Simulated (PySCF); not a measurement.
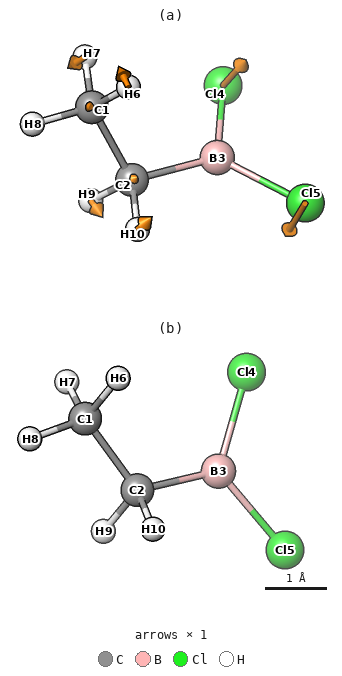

The structure of C$_{2}$H$_{5}$BCl$_{2}$ before (top) and after (bottom) a relaxation, at one scale. The orange arrows give the displacements, at their true length.

The picture is a ball-and-stick view, seen at a tilt.

The start comes from GFN2-xTB.

The calculation used PySCF, PBE0-D3(BJ)/def2-SVP geometry optimisation, gas phase. 

Question: What changed between the two?

Answer: The energy falls by 10.2 kJ/mol in 15 geometry steps. Largest force component: 1.2 eV/Å at the start, 0.022 eV/Å at the end. Cl5 moves most after the best rigid fit: 1.11 Å. Largest moves by element: Cl 1.11 Å, H 0.49 Å, C 0.18 Å, B 0.05 Å. Near-neighbour distances that change, for instance: B3–Cl5 1.717 → 1.758 Å, B3–Cl4 1.718 → 1.753 Å, C2–B3 1.591 → 1.562 Å, C1–C2 1.539 → 1.522 Å. Bond angles that change, for instance: C1–C2–B3 112.6° → 117.5°, B3–C2–H10 111.5° → 106.7°, B3–C2–H9 109.5° → 105.8°. Among other motions, groups turn about C2–B3 by about 60°.

Run time: the PBE0-D3(BJ)/def2-SVP geometry optimisation behind this (10 atoms in its input) took 40 s on one thread (processor not recorded).
